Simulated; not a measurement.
# SiMo6: one candidate of a structure search, part 2 of 3

Where does this trial cell of SiMo6 go when cell and atoms are let free?

DFT PBE, scalar-relativistic, plane waves, PAW. The steps go on from the part before.

## 3. Coarse relaxation

The input, input.yaml:

```yaml
crystal:
  lattice:
    - [4.9065277, 0.0, 0.0]
    - [0.0, 4.9065277, 0.0]
    - [0.0, 0.0, 4.9065277]
  atoms:
    - { symbol: Si, position: [0.0, 0.0, 0.0] }
    - { symbol: Mo, position: [0.5, 0.5, 0.207] }
    - { symbol: Mo, position: [0.5, 0.5, 0.793] }
    - { symbol: Mo, position: [0.207, 0.5, 0.5] }
    - { symbol: Mo, position: [0.793, 0.5, 0.5] }
    - { symbol: Mo, position: [0.5, 0.207, 0.5] }
    - { symbol: Mo, position: [0.5, 0.793, 0.5] }
basis:
  ecutwfc: 420
kpoints:
  mp_grid: { grid: [4, 4, 4] }
hamiltonian:
  xc: pbe
scf:
  occupations: { method: gaussian, width: 0.1 }
  lower_state_search: "off"
output:
  forces: true
  stress: true
  eigenvalues: true
relax:
  adjacent_minimum: "off"
  f_tol: 0.04
  max_steps: 70
  cell: { stress_tol: 0.4 }
```

Command:

```bash
$ dft run input.yaml --threads 1 --pin off --max-ram 2048MiB --backend cpu --events-out ev --progress --plain --runs-dir out
```

Log:

```text
Warning: RAYON_NUM_THREADS=1 ignored (pool sized by the plan → 1); use --threads N
Engine: dft, aarch64-unknown-linux-gnu
Pseudopotentials: kind: paw
Pseudopotential: Si, paw, valence charge 4, recommended cutoff 420 eV (normal), Si.paw
Pseudopotential: Mo, paw, valence charge 14, recommended cutoff 420 eV (normal), Mo.paw
Functional definition: PBE
  parameter kappa = 0.804
  parameter beta = 0.06672455060314922
  exchange = pbe_x(kappa = kappa, mu = beta*pi^2/3)
  correlation = pbe_c(beta = beta)
Crystal: 7 atoms, lattice volume = 118.120 Å³
Basis set: ecut = 420 eV, 2325 PW (Γ), exchange–correlation on 72×72×72 points (8 copies of the dense FFT grid, shifted against one another)
Bands: 53, of which v1, the nominal top of the filled ones, is band 44 counted from 1 (43 counted from 0)
Symmetry: 48 space group operations
Space group: Pm-3m (ITA 221), of the structure as read, at distance tolerance 4.9e-5 Å
k-points: 10 of 64
Non-local potential: Si, projectors of the file, l = 0: 2, l = 1: 2, l = 2: 2
Non-local potential: Mo, projectors of the file, l = 0: 3, l = 1: 2, l = 2: 2, l = 3: 1
PAW form: soft (Blöchl's): semilocal exchange-correlation on the pseudo side does not see the compensation charge
PAW one-centre angular grid: Si, 110 points (default); XC on 64 Gauss nodes
PAW one-centre angular grid: Mo, 590 points (default); XC on 64 Gauss nodes
Initial density: superposition of atomic densities (neutral atoms: chi_scale 0, normalization atom), corrected by the library's trained network
Initial wavefunctions: pseudopotential atomic-orbital guess
Functional: x = pbe(κ = 0.804, μ = 0.2195149727645171), c = pbe(β = 0.06672455060314922)
SCF iter   1: F=—  HF=-30322.546977 eV  |F-HF|=—  |Δ(HF+E_count)|=         —  Δρ=3.15e-2  dr2=1.14e0  ethr=1.77e-3  ⟨swp⟩=6.3  Hψ=2273  notcnv=0
preconditioner: auto → Kerker (q_TF=auto, 2.598 Å⁻¹)  [metal: Δε(μ)=0.054 eV  Ē_g=5.829 eV  σ=0.100 eV  W_gap=0.28  n_scr=32 (ndim 8)  ℏωp=21.6 eV  f_vac=0.007  D(μ)=7.76/eV (n_scr^D=80)]
SCF iter   2: F=—  HF=-30322.480491 eV  |F-HF|=—  |Δ(HF+E_count)|=   6.65e-2  Δρ=1.79e-2  dr2=3.73e-1  ethr=1.29e-3  ⟨swp⟩=2.0  Hψ=668  notcnv=0  defer=28
SCF iter   3: F=—  HF=-30322.443185 eV  |F-HF|=—  |Δ(HF+E_count)|=   3.73e-2  Δρ=2.94e-3  dr2=2.17e-2  ethr=4.24e-4  ⟨swp⟩=2.0  Hψ=762  notcnv=0  defer=28
SCF iter   4: F=—  HF=-30322.440767 eV  |F-HF|=—  |Δ(HF+E_count)|=   2.42e-3  Δρ=7.64e-4  dr2=1.34e-3  ethr=2.47e-5  ⟨swp⟩=2.0  Hψ=673  notcnv=0  defer=28
SCF iter   5: F=—  HF=-30322.440559 eV  |F-HF|=—  |Δ(HF+E_count)|=   2.08e-4  Δρ=2.11e-4  dr2=6.58e-5  ethr=1.52e-6  ⟨swp⟩=2.0  Hψ=754  notcnv=0  defer=28
SCF iter   6: F=—  HF=-30322.440412 eV  |F-HF|=—  |Δ(HF+E_count)|=   1.47e-4  Δρ=4.34e-5  dr2=2.40e-6  ethr=7.48e-8  ⟨swp⟩=2.0  Hψ=698  notcnv=0  defer=29
SCF iter   7: F=—  HF=-30322.440412 eV  |F-HF|=—  |Δ(HF+E_count)|=   4.05e-7  Δρ=1.06e-5  dr2=2.04e-7  ethr=2.72e-9  ⟨swp⟩=2.0  Hψ=688  notcnv=0  defer=29
SCF iter   8: F=-30322.440413 eV  HF=-30322.440413 eV  |F-HF|=2.33e-9  |Δ(HF+E_count)|=   3.98e-8  Δρ=3.21e-6  dr2=1.79e-8  ethr=1.14e-10  ⟨swp⟩=10.8  Hψ=2070  notcnv=0
SCF 1 converged in 8 iterations: F = -30322.440413 eV  dr2 = 1.79e-8
relax step   1: F+E_penalty+E_count = -30322.44041251 eV  Δ(F+E_penalty+E_count) = +0.000e0 eV  max|allowed force component| = 2.460e1 eV/Å  Δτ_max = 0.0000 Å  P = +164.345 GPa  Ω = 118.120 Å³  (8 SCF iters, dr2 threshold 1.00e-7 eV, accepted)
Crystal: 7 atoms, lattice volume = 136.242 Å³
Basis set: ecut = 420 eV, 2601 PW (Γ), exchange–correlation on 72×72×72 points (8 copies of the dense FFT grid, shifted against one another)
Initial density: handed on by an earlier stage of this run
Initial wavefunctions: those handed on with the density
SCF iter   1: F=—  HF=-30344.683834 eV  |F-HF|=—  |Δ(HF+E_count)|=         —  Δρ=5.67e-2  dr2=1.47e1  ethr=3.10e-3  ⟨swp⟩=9.0  Hψ=2248  notcnv=0
preconditioner: auto → Kerker (q_TF=auto, 2.537 Å⁻¹)  [metal: Δε(μ)=0.029 eV  Ē_g=4.785 eV  σ=0.100 eV  W_gap=0.16  n_scr=32 (ndim 8)  ℏωp=20.1 eV  f_vac=0.005  D(μ)=10.06/eV (n_scr^D=92)]
SCF iter   2: F=—  HF=-30342.754633 eV  |F-HF|=—  |Δ(HF+E_count)|=    1.93e0  Δρ=3.01e-2  dr2=4.59e0  ethr=3.10e-3  ⟨swp⟩=2.5  Hψ=912  notcnv=0  defer=21
SCF iter   3: F=—  HF=-30341.877006 eV  |F-HF|=—  |Δ(HF+E_count)|=   8.78e-1  Δρ=4.59e-3  dr2=6.13e-2  ethr=3.10e-3  ⟨swp⟩=2.6  Hψ=834  notcnv=0  defer=21
SCF iter   4: F=—  HF=-30341.867654 eV  |F-HF|=—  |Δ(HF+E_count)|=   9.35e-3  Δρ=1.34e-3  dr2=7.30e-3  ethr=6.97e-5  ⟨swp⟩=2.5  Hψ=828  notcnv=0  defer=20
SCF iter   5: F=—  HF=-30341.867237 eV  |F-HF|=—  |Δ(HF+E_count)|=   4.17e-4  Δρ=5.34e-4  dr2=6.52e-4  ethr=8.29e-6  ⟨swp⟩=2.1  Hψ=625  notcnv=0  defer=20
SCF iter   6: F=—  HF=-30341.867425 eV  |F-HF|=—  |Δ(HF+E_count)|=   1.88e-4  Δρ=1.56e-4  dr2=5.20e-5  ethr=7.41e-7  ⟨swp⟩=2.0  Hψ=686  notcnv=0  defer=20
SCF iter   7: F=—  HF=-30341.867455 eV  |F-HF|=—  |Δ(HF+E_count)|=   3.00e-5  Δρ=3.97e-5  dr2=2.62e-6  ethr=5.91e-8  ⟨swp⟩=2.0  Hψ=705  notcnv=0  defer=20
SCF iter   8: F=-30341.867457 eV  HF=-30341.867457 eV  |F-HF|=1.71e-8  |Δ(HF+E_count)|=   1.45e-6  Δρ=1.05e-5  dr2=1.86e-7  ethr=7.95e-10  ⟨swp⟩=12.3  Hψ=2229  notcnv=0
the search or the solves at the SCF's close seem to have found levels that the self-consistency loop had missed (the run counts 2). By its estimate they hold under 1e-12 electrons; where the run keeps them, the occupations were computed again with them
SCF 2 converged in 8 iterations: F = -30341.867457 eV  dr2 = 1.86e-7
relax step   2: F+E_penalty+E_count = -30341.86745661 eV  Δ(F+E_penalty+E_count) = -1.943e1 eV  max|allowed force component| = 1.800e0 eV/Å  Δτ_max = 0.1178 Å  P = +77.586 GPa  Ω = 136.242 Å³  energy of the carried Pulay correction = -7.261e-3 eV  (8 SCF iters, dr2 threshold 7.00e-7 eV, accepted)
Crystal: 7 atoms, lattice volume = 156.211 Å³
Basis set: ecut = 420 eV, 2969 PW (Γ), exchange–correlation on 72×72×72 points (8 copies of the dense FFT grid, shifted against one another)
iter 1 solved again at ethr=1.58e-3 eV; its pass at ethr=3.10e-3 eV (dr2=1.39e0 eV) is discarded
SCF iter   1: F=—  HF=-30349.147736 eV  |F-HF|=—  |Δ(HF+E_count)|=         —  Δρ=1.84e-2  dr2=1.40e0  ethr=1.58e-3  ⟨swp⟩=1.1  Hψ=2682  notcnv=0
preconditioner: auto → LDOS  [insulator: Δε(μ)=0.138 eV  Ē_g=4.133 eV  σ=0.100 eV  W_gap=0.66  n_scr=32 (ndim 8)  ℏωp=18.8 eV  f_vac=0.021  D(μ)=4.98/eV (n_scr^D=32)  ε∞_Penn≈21.7  β→1.0]
SCF iter   2: F=—  HF=-30348.953403 eV  |F-HF|=—  |Δ(HF+E_count)|=   1.94e-1  Δρ=1.08e-2  dr2=3.36e-1  ethr=1.58e-3  ⟨swp⟩=2.9  Hψ=862  notcnv=0
SCF iter   3: F=—  HF=-30348.904945 eV  |F-HF|=—  |Δ(HF+E_count)|=   4.85e-2  Δρ=1.69e-3  dr2=4.37e-3  ethr=3.82e-4  ⟨swp⟩=2.8  Hψ=1064  notcnv=0  defer=18
SCF iter   4: F=—  HF=-30348.904650 eV  |F-HF|=—  |Δ(HF+E_count)|=   2.94e-4  Δρ=5.93e-4  dr2=1.15e-3  ethr=4.96e-6  ⟨swp⟩=2.1  Hψ=831  notcnv=0  defer=18
SCF iter   5: F=—  HF=-30348.904485 eV  |F-HF|=—  |Δ(HF+E_count)|=   1.65e-4  Δρ=1.71e-4  dr2=5.96e-5  ethr=1.30e-6  ⟨swp⟩=2.1  Hψ=775  notcnv=0  defer=18
SCF iter   6: F=—  HF=-30348.904509 eV  |F-HF|=—  |Δ(HF+E_count)|=   2.41e-5  Δρ=5.17e-5  dr2=1.93e-6  ethr=6.77e-8  ⟨swp⟩=2.0  Hψ=800  notcnv=0  defer=18
SCF iter   7: F=-30348.904510 eV  HF=-30348.904510 eV  |F-HF|=4.91e-8  |Δ(HF+E_count)|=   6.93e-7  Δρ=1.25e-5  dr2=8.02e-8  ethr=7.95e-10  ⟨swp⟩=10.0  Hψ=2164  notcnv=0
SCF 3 converged in 7 iterations: F = -30348.904510 eV  dr2 = 8.02e-8
relax step   3: F+E_penalty+E_count = -30348.90450976 eV  Δ(F+E_penalty+E_count) = -7.037e0 eV  max|allowed force component| = 1.267e0 eV/Å  Δτ_max = 0.0215 Å  P = +39.236 GPa  Ω = 156.211 Å³  energy of the carried Pulay correction = -1.416e-2 eV  (7 SCF iters, dr2 threshold 7.00e-7 eV, accepted)
[... from here on, the SCF cycles and remarks between the steps are left out ...]
relax step   4: F+E_penalty+E_count = -30352.43661956 eV  Δ(F+E_penalty+E_count) = -3.532e0 eV  max|allowed force component| = 5.878e-1 eV/Å  Δτ_max = 0.0013 Å  P = +15.027 GPa  Ω = 177.962 Å³  energy of the carried Pulay correction = -2.064e-2 eV  (8 SCF iters, dr2 threshold 7.00e-7 eV, accepted)
relax step   5: F+E_penalty+E_count = -30353.35612835 eV  Δ(F+E_penalty+E_count) = -9.195e-1 eV  max|allowed force component| = 1.897e-1 eV/Å  Δτ_max = 0.0017 Å  P = +3.180 GPa  Ω = 194.739 Å³  energy of the carried Pulay correction = -2.504e-2 eV  (8 SCF iters, dr2 threshold 7.00e-7 eV, accepted)
relax step   6: F+E_penalty+E_count = -30353.40915670 eV  Δ(F+E_penalty+E_count) = -5.303e-2 eV  max|allowed force component| = 6.176e-2 eV/Å  Δτ_max = 0.0010 Å  P = +0.249 GPa  Ω = 199.786 Å³  energy of the carried Pulay correction = -2.628e-2 eV  (7 SCF iters, dr2 threshold 7.00e-7 eV, accepted)
relax step   7: F+E_penalty+E_count = -30353.40953708 eV  Δ(F+E_penalty+E_count) = -3.804e-4 eV  max|allowed force component| = 4.984e-2 eV/Å  Δτ_max = 0.0004 Å  P = -0.007 GPa  Ω = 200.231 Å³  energy of the carried Pulay correction = -2.639e-2 eV  (5 SCF iters, dr2 threshold 2.38e-7 eV, accepted)
relax step   8: F+E_penalty+E_count = -30353.41034566 eV  Δ(F+E_penalty+E_count) = -8.086e-4 eV  max|allowed force component| = 2.116e-2 eV/Å  Δτ_max = 0.0028 Å  P = -0.004 GPa  Ω = 200.108 Å³  energy of the carried Pulay correction = -2.636e-2 eV  (7 SCF iters, dr2 threshold 1.55e-7 eV, accepted)
relax step   9: F+E_penalty+E_count = -30353.81561922 eV  Δ(F+E_penalty+E_count) = -4.053e-1 eV  max|allowed force component| = 3.896e-3 eV/Å  Δτ_max = 0.0000 Å  P = +3.124 GPa  Ω = 200.108 Å³  stress off target by 3.12e0 GPa  SCF on the basis re-selected at this cell (its energy is not comparable with the rows above)  (8 SCF iters)
relax step  10: F+E_penalty+E_count = -30353.90323346 eV  Δ(F+E_penalty+E_count) = -8.761e-2 eV  max|allowed force component| = 3.053e-1 eV/Å  Δτ_max = 0.0107 Å  P = +0.378 GPa  Ω = 207.796 Å³  energy of the carried Pulay correction = -1.160e-3 eV  (7 SCF iters, dr2 threshold 7.00e-7 eV, accepted)
relax step  11: F+E_penalty+E_count = -30354.11182153 eV  Δ(F+E_penalty+E_count) = -2.086e-1 eV  max|allowed force component| = 2.426e-1 eV/Å  Δτ_max = 0.0527 Å  P = -0.517 GPa  Ω = 217.545 Å³  energy of the carried Pulay correction = -3.012e-3 eV  (8 SCF iters, dr2 threshold 7.00e-7 eV, accepted)
relax step  12: F+E_penalty+E_count = -30353.90766300 eV  Δ(F+E_penalty+E_count) = +2.042e-1 eV  max|allowed force component| = 1.424e0 eV/Å  Δτ_max = 0.0536 Å  P = +1.338 GPa  Ω = 224.719 Å³  energy of the carried Pulay correction = -4.684e-3 eV  (9 SCF iters, dr2 threshold 7.00e-7 eV, rejected (line search))
relax step  13: F+E_penalty+E_count = -30354.11822479 eV  Δ(F+E_penalty+E_count) = -6.403e-3 eV  max|allowed force component| = 4.554e-2 eV/Å  Δτ_max = 0.0082 Å  P = +0.089 GPa  Ω = 217.347 Å³  energy of the carried Pulay correction = -2.969e-3 eV  (9 SCF iters, accepted)
relax step  14: F+E_penalty+E_count = -30354.11844075 eV  Δ(F+E_penalty+E_count) = -2.160e-4 eV  max|allowed force component| = 1.669e-3 eV/Å  Δτ_max = 0.0013 Å  P = -0.004 GPa  Ω = 217.355 Å³  energy of the carried Pulay correction = -2.971e-3 eV  (6 SCF iters, dr2 threshold 1.30e-7 eV, accepted)
Basis set: ecut = 420 eV, 4169 PW (Γ), exchange–correlation on 90×90×90 points (8 copies of the dense FFT grid, shifted against one another)
iter 1 solved again at ethr=3.21e-7 eV; its pass at ethr=3.10e-3 eV (dr2=2.83e-4 eV) is discarded
SCF iter   1: F=—  HF=-30354.120273 eV  |F-HF|=—  |Δ(HF+E_count)|=         —  Δρ=1.59e-4  dr2=4.64e-6  ethr=3.21e-7  ⟨swp⟩=3.8  Hψ=3373  notcnv=0
preconditioner: auto → LDOS  [metal: Δε(μ)=0.026 eV  Ē_g=3.046 eV  σ=0.100 eV  W_gap=0.14  n_scr=56 (ndim 8)  ℏωp=15.9 eV  f_vac=0.051  D(μ)=9.47/eV (n_scr^D=80)  β→1.0]
SCF iter   2: F=—  HF=-30354.120669 eV  |F-HF|=—  |Δ(HF+E_count)|=   3.97e-4  Δρ=1.49e-5  dr2=2.14e-7  ethr=5.27e-9  ⟨swp⟩=2.0  Hψ=973  notcnv=0
SCF iter   3: F=—  HF=-30354.120669 eV  |F-HF|=—  |Δ(HF+E_count)|=   4.92e-8  Δρ=4.42e-6  dr2=5.08e-8  ethr=2.44e-10  ⟨swp⟩=2.0  Hψ=974  notcnv=0
SCF iter   4: F=—  HF=-30354.120669 eV  |F-HF|=—  |Δ(HF+E_count)|=   1.22e-9  Δρ=1.15e-6  dr2=7.52e-9  ethr=5.78e-11  ⟨swp⟩=2.0  Hψ=905  notcnv=0
SCF iter   5: F=-30354.120669 eV  HF=-30354.120669 eV  |F-HF|=2.18e-11  |Δ(HF+E_count)|=  5.09e-11  Δρ=4.87e-7  dr2=5.45e-10  ethr=5.09e-12  ⟨swp⟩=5.8  Hψ=1735  notcnv=0
SCF 15 converged in 5 iterations: F = -30354.120669 eV  dr2 = 5.45e-10
relax step  15: F+E_penalty+E_count = -30354.12066937 eV  Δ(F+E_penalty+E_count) = -2.229e-3 eV  max|allowed force component| = 2.060e-3 eV/Å  Δτ_max = 0.0000 Å  P = -0.020 GPa  Ω = 217.355 Å³  stress off target by 1.96e-2 GPa  SCF on the basis re-selected at this cell (its energy is not comparable with the rows above)  (5 SCF iters)
basis re-selected at this cell: Δ(F+E_penalty+E_count) = -2.229e-3 eV, ΔP = -0.015 GPa vs the last step (what re-selecting the basis moved, of the pressure what is left beyond the Pulay correction that the steps carried, after the strain that the cell walked since its last selection, with what the two solves' SCF thresholds leave and, on support functions, any second-order correction that the steps lacked; it is no measure of the basis error at this ecutwfc). The dense FFT grid was sized anew with the basis: this SCF ran on 45×45×45 points, the steps before it on 40×40×40, so part of this shift can come from that change (see relax.cell in the input reference). This SCF's stress stands 1.96e-2 GPa from its target on what of the cell is left free (relax.cell.stress_tol is 4.00e-1 GPa) and its largest allowed force component is 2.06e-3 eV/Å (relax.f_tol is 4.00e-2 eV/Å): within both
SCF converged after 5 iterations
Free energy (F): -30354.120669 eV
Harris-Foulkes:  -30354.120669 eV  (|F-HF|=2.18e-11)
Internal energy: -30354.073314 eV  (E = F + TS)
E sigma→0 (E₀):  -30354.096992 eV
Entropy (-TS):   -0.047355 eV (-6.765 meV/atom)
Fermi energy:    7.302388 eV
--- Per-component energies (eV) ---
  E_band       = -1389.165303
  E_kinetic    = 2682.935603
  E_local      = -13040.549660  (includes V_loc(G=0)·N_el)
  E_nonlocal   = 906.004127
  E_hartree    = 5169.031150
  E_xc         = -1140.594542
  E_vxc        = -1399.449735  (∫ρ·V_xc dr)
  E_paw        = -19726.741935  (= ΣΔE_a)
  E_vpaw       = -876.167890  (= ΣTr[D̂ρ^β])
  E_aug_tail   = 0.000266  (compensation charges beyond the density's cutoff)
  E_ewald      = -5204.158323
  E_smearing   = -0.047355  (= −TS)
  E_closure    = 0.000000  (closes the sum)
  Σ components = -30354.120669   (vs F -30354.120669, Δ=0.00e0)
--- Forces (eV/Å), atoms counted from 1 ---
  atom   1  Si     0.00000000     0.00000000    -0.00000000
  atom   2  Mo    -0.00000000     0.00000000     0.00205972
  atom   3  Mo     0.00000000    -0.00000000    -0.00205972
  atom   4  Mo     0.00205972     0.00000000    -0.00000000
  atom   5  Mo    -0.00205972    -0.00000000     0.00000000
  atom   6  Mo    -0.00000000     0.00205972     0.00000000
  atom   7  Mo     0.00000000    -0.00205972    -0.00000000
  max |Σ_I F_I| component: 3.64e-17 eV/Å
--- Stress (GPa, compression-positive) ---
       -0.019583      -0.000000       0.000000
       -0.000000      -0.019583       0.000000
        0.000000       0.000000      -0.019583
  P = ⅓ Tr σ = -0.0196 GPa (-0.196 kbar)
--- Band table (eV; the first three rows and the last of 10) ---
  k-point 0: bands = ["-53.1976", "-52.8445", "-52.8445", "-52.7435", "-52.7435", "-52.7435", "-28.6839", "-27.4418", "-27.4418", "-27.4418", "-27.3668", "-27.3668", "-27.3668", "-27.3244", "-27.3244", "-26.9688", "-26.9688", "-26.9688", "-26.4244", "-26.4244", "-26.4244", "-26.1644", "-26.1644", "-26.1644", "1.0089", "1.7884", "4.6435", "4.6867", "4.6867", "4.6867", "5.4174", "5.4322", "5.4322", "5.5647", "5.5647", "5.5647", "6.3021", "6.3021", "6.3021", "7.0190", "7.0190", "7.0190", "7.2015", "7.2015", "8.2336", "8.2336", "8.2336", "8.2750", "8.2750", "8.2750", "8.9692", "8.9692", "8.9692"]
  k-point 1: bands = ["-53.1774", "-52.9082", "-52.8445", "-52.7435", "-52.7435", "-52.7000", "-28.5967", "-27.7993", "-27.4472", "-27.4472", "-27.3808", "-27.3808", "-27.3668", "-27.3244", "-27.0230", "-26.9688", "-26.9237", "-26.9237", "-26.4641", "-26.4641", "-26.4245", "-26.1967", "-26.1504", "-26.1504", "1.0628", "2.0453", "4.3687", "4.6025", "4.6992", "4.6992", "5.2603", "5.3098", "5.3098", "5.5120", "5.6283", "5.6877", "6.2574", "6.5995", "6.5995", "6.7594", "7.0640", "7.0640", "7.1031", "7.2030", "7.7974", "7.8950", "7.8950", "8.5220", "8.8194", "8.8863", "8.8863", "8.9686", "8.9686"]
  k-point 2: bands = ["-53.1507", "-52.9615", "-52.8445", "-52.7435", "-52.7435", "-52.6734", "-28.4554", "-28.0564", "-27.4540", "-27.4540", "-27.3910", "-27.3910", "-27.3668", "-27.3244", "-26.9688", "-26.8753", "-26.8753", "-26.8684", "-26.5072", "-26.5072", "-26.4245", "-26.2367", "-26.1387", "-26.1387", "1.1176", "2.4018", "4.0325", "4.4170", "4.7092", "4.7092", "5.1535", "5.1535", "5.1674", "5.7475", "5.7638", "5.9513", "6.1540", "6.3396", "6.6972", "6.6972", "7.1348", "7.1816", "7.1816", "7.2074", "7.3335", "7.9176", "7.9176", "8.5279", "8.7722", "8.7722", "8.9536", "9.3271", "9.6428"]
  k-point 9: bands = ["-52.9889", "-52.9615", "-52.9615", "-52.9615", "-52.6218", "-52.6218", "-28.0245", "-28.0245", "-28.0245", "-27.5261", "-27.5261", "-27.5261", "-27.4585", "-26.7966", "-26.7966", "-26.7966", "-26.7326", "-26.7326", "-26.7326", "-26.6051", "-26.6051", "-26.6051", "-25.9621", "-25.9621", "1.1707", "4.0784", "4.0784", "4.0784", "4.4687", "4.8481", "4.8481", "4.8481", "4.9152", "6.2301", "6.4309", "6.4309", "6.4414", "6.4414", "6.4414", "6.6501", "6.6501", "6.6501", "6.8037", "6.8037", "6.8037", "7.9727", "7.9727", "7.9727", "8.7825", "8.7825", "8.7825", "8.9810", "8.9810"]
--- Relaxed structure (13 steps of the walk, 12 accepted, 2 SCFs on fresh bases) ---
  F+E_penalty+E_count = -30354.12066937 eV   max|allowed force component| = 2.060e-3 eV/Å   (the final SCF, on the basis selected at the relaxed cell)
  cell:  # Å, volume = 217.3548 Å³
    - [6.012518156477176, -1.8293826750396982e-33, 7.598395483715258e-35]
    - [-4.942969418465729e-33, 6.012518156477176, 0.0]
    - [2.611791714947012e-33, 0.0, 6.012518156477176]
  atoms:
    - { symbol: Si, position: [5.224394652464751e-19, -3.709162366553514e-19, -4.861370250631849e-19] }
    - { symbol: Mo, position: [0.5, 0.5, 0.20022761572402603] }
    - { symbol: Mo, position: [0.5, 0.5, 0.7997723842759739] }
    - { symbol: Mo, position: [0.20022761572402603, 0.5, 0.5] }
    - { symbol: Mo, position: [0.7997723842759739, 0.5, 0.5] }
    - { symbol: Mo, position: [0.5, 0.20022761572402603, 0.5] }
    - { symbol: Mo, position: [0.5, 0.7997723842759739, 0.5] }
```

Wall time 98 s (1 thread of Arm Neoverse V1, shared host); peak memory 0.47 GiB.

Relaxation path:

| step | energy from step 1 (eV/cell) | largest force component (eV/Å) | pressure (GPa) | volume (Å³) |
| --- | --- | --- | --- | --- |
| 1 | 0.0000 | 24.5957 | 164.34 | 118.12 |
| 2 | -19.4270 | 1.8002 | 77.59 | 136.24 |
| 3 | -26.4641 | 1.2668 | 39.24 | 156.21 |
| 4 | -29.9962 | 0.5878 | 15.03 | 177.96 |
| 5 | -30.9157 | 0.1897 | 3.18 | 194.74 |
| 6 | -30.9687 | 0.0618 | 0.25 | 199.79 |
| 7 | -30.9691 | 0.0498 | -0.01 | 200.23 |
| 8 | -30.9699 | 0.0212 | 0.00 | 200.11 |
| 9 | -31.3752 | 0.0039 | 3.12 | 200.11 |
| 10 | -31.4628 | 0.3053 | 0.38 | 207.80 |
| 11 | -31.6714 | 0.2426 | -0.52 | 217.55 |
| 12 | -31.4673 | 1.4239 | 1.34 | 224.72 |
| 13 | -31.6778 | 0.0455 | 0.09 | 217.35 |
| 14 | -31.6780 | 0.0017 | 0.00 | 217.35 |
| 15 | -31.6803 | 0.0021 | -0.02 | 217.35 |

Step 1 is the start. Steps 9, 15 each repeat the geometry before them on a plane-wave basis chosen anew, so the energy can jump there without any move. Step 12 was tried and not accepted.

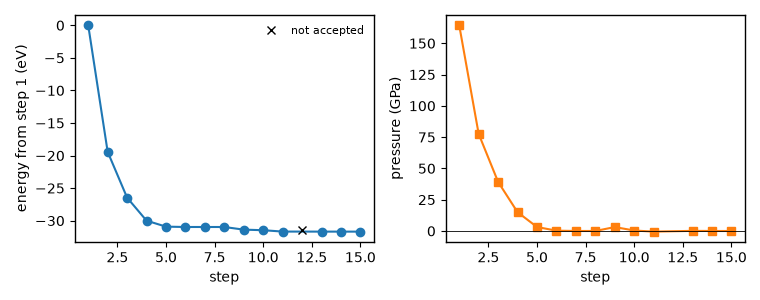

Energy and pressure along the relaxation.

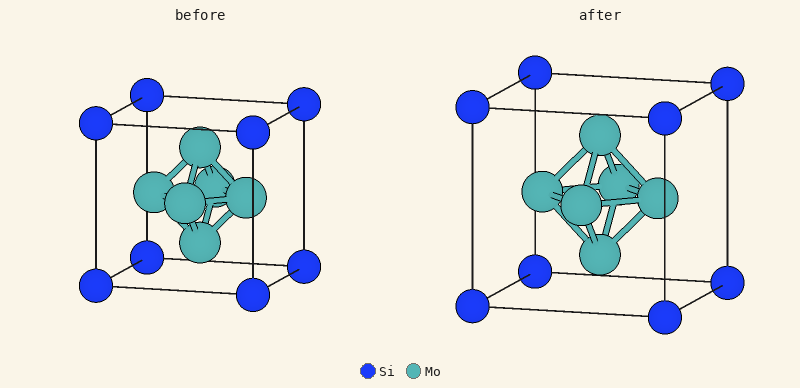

Before and after, at one scale.

|  | before | after | change |
| --- | --- | --- | --- |
| a (Å) | 4.907 | 6.013 | +22.5 % |
| b (Å) | 4.907 | 6.013 | +22.5 % |
| c (Å) | 4.907 | 6.013 | +22.5 % |
| volume (Å³/atom) | 16.87 | 31.05 | +84.0 % |
| shortest distance (Å) | 2.031 | 2.408 | +18.5 % |
| space group (0.01 Å) | Pm-3m | Pm-3m | same |

The run keeps the 48 symmetry operations of the start, so it could not have lowered the symmetry.

(Part 2 of 3 ends here.)
